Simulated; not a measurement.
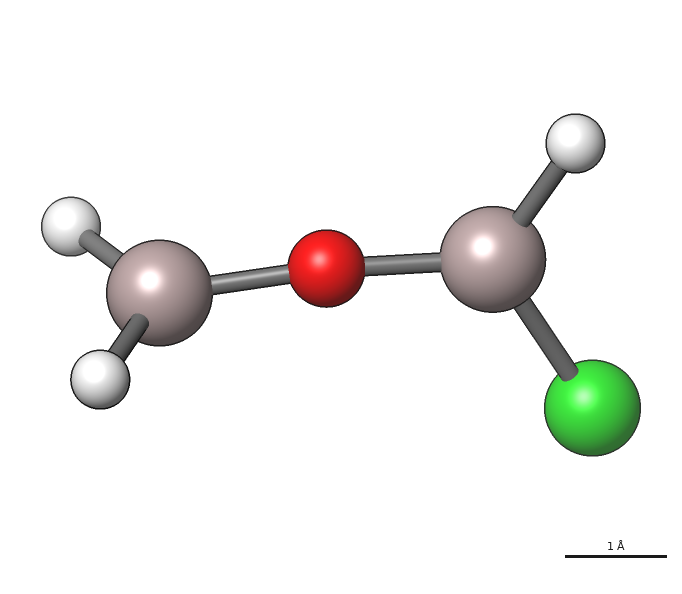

The picture shows a molecular structure as a ball-and-stick model. Every bond is drawn as one stick, whatever its order. Colours: aluminium light grey, oxygen red, chlorine green, hydrogen white.

What is the molecular formula?

Answer. Al2ClH3O, 7 atoms: 2 aluminium, 1 chlorine, 3 hydrogen and 1 oxygen.

Write the SMILES.

Answer. [AlH2][O][AlH][Cl]

How many bonds of each kind are drawn?

Answer. 3 Al–H, 2 Al–O, 1 Al–Cl.

Which point group does it belong to?

Answer. Cs.

How many atoms are distinct by symmetry?

Answer. 6: 1 Al, 1 O, 1 Al, 1 Cl, 2 H, 1 H.

The parts below concern this one geometry. Atoms keep their numbers from picture to picture. The computed structure is the end point of a PBE0-D4/def2-TZVP optimisation. No frequency run is at hand to confirm it as a minimum.

**Geometry**

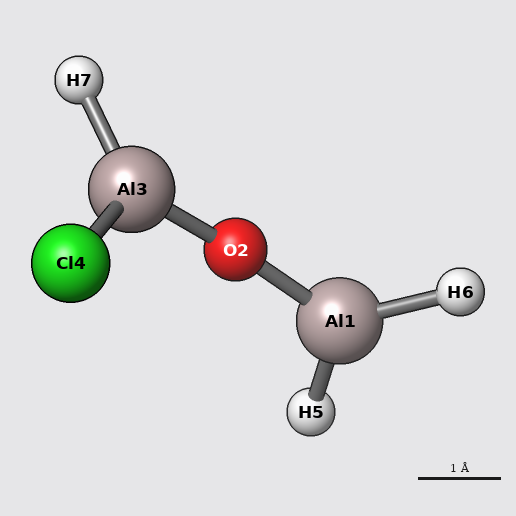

No frequency run is at hand to confirm it as a minimum.

What are the angles O2–Al1–H5, H5–Al1–H6, Al1–O2–Al3, O2–Al3–Cl4, O2–Al3–H7, Cl4–Al3–H7?

```tsv
angle	degrees
O2–Al1–H5	118.1
H5–Al1–H6	123.8
Al1–O2–Al3	173.9
O2–Al3–Cl4	118.6
O2–Al3–H7	122.0
Cl4–Al3–H7	119.4
```

**Dipole moment**

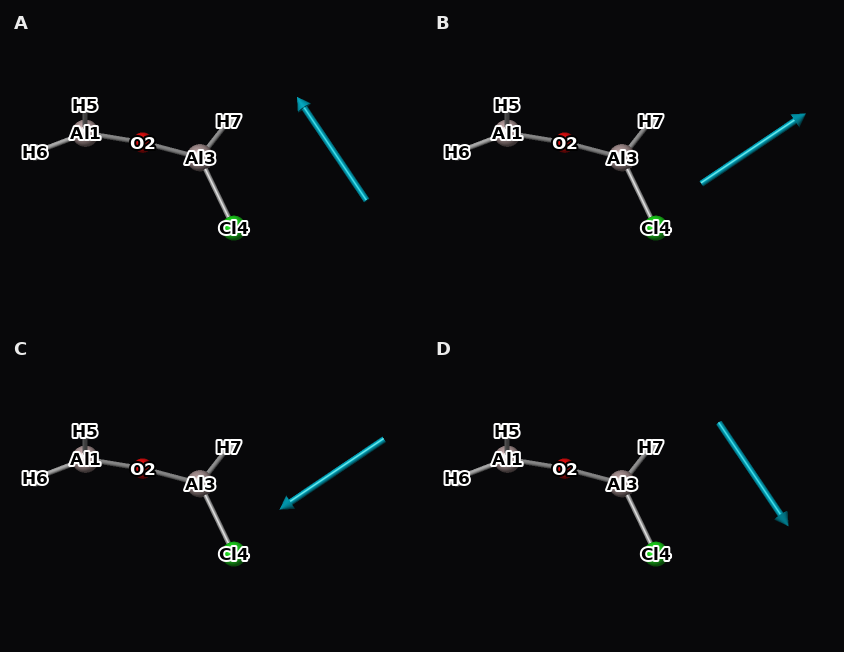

The same molecule four times, each with an arrow. No frequency run is at hand to confirm it as a minimum. Properties computed with RKS PBE0-D4/def2-TZVP.

Which arrow points along the dipole moment, from the negative to the positive end?

Answer. A. The dipole moment is 1.26 D; it points from the side of Cl4 to the side of H5, H6 (the outermost atoms at the two ends).

**Electronic properties**

No frequency run is at hand to confirm it as a minimum. Properties computed with RKS PBE0-D4/def2-TZVPP.

Predict the main results.

- HOMO energy (Kohn–Sham orbital): −8.36 eV
- LUMO energy (Kohn–Sham orbital): −1.13 eV
- HOMO–LUMO gap: 7.23 eV
- dispersion correction: −12.0 kJ/mol

**Charges**

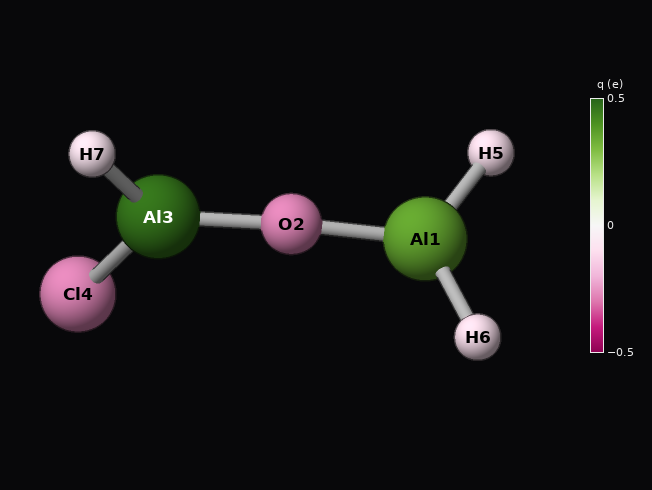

Atoms are coloured by their Mulliken charges. No frequency run is at hand to confirm it as a minimum. Level of theory: RKS PBE0-D4/def2-TZVP.

Which atom carries the highest charge (most positive or least negative)?

Answer. Al3 (0.46 e).

And the lowest?

Answer. O2, Cl4 (−0.27 e).

List the Mulliken charges.

```csv
atom,value (e)
Al1,0.35
O2,−0.27
Al3,0.46
Cl4,−0.27
H5,−0.09
H6,−0.09
H7,−0.08
```

Mulliken values depend strongly on the basis set and can even reverse the polarity of a bond.

Wall-clock times with 7 atoms in the input: PBE0-D4/def2-TZVPP, 2.7 s; PBE0-D4/def2-TZVP relaxation, 81 s. They ran on 2 threads of Arm Neoverse V2. Launch command: `dft run in.yaml --threads 2 --pin off --events-out ev --progress --plain --max-ram 4352MiB`. The times give a sense of scale, and aren't a controlled comparison. The hosts were shared with other jobs. The program was a development build.
